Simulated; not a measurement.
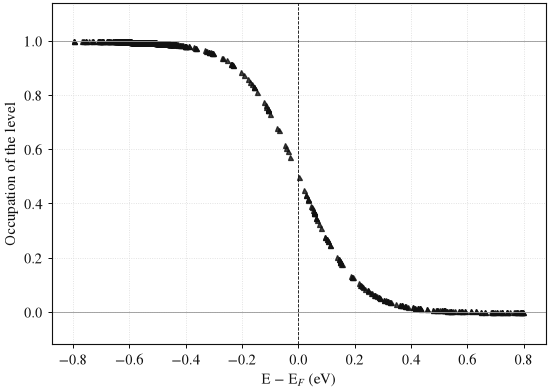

Occupations of the one-electron levels of the k mesh against their energy, from a run on Eu, space group Im-3m (No. 229), 2 atoms in the cell, with the program.

**Name the smearing function and its width.**

Fermi-Dirac smearing with a width of 0.1 eV. The occupations stay between 0 and 1 and have long exponential tails; the slope at the Fermi level is 1/(4 × width).

Run time: the run behind this (2 atoms in its input) needed 44 s of wall time on one thread of AMD EPYC 9R45 (Zen 5). The host was shared with other jobs. The program was a development build.
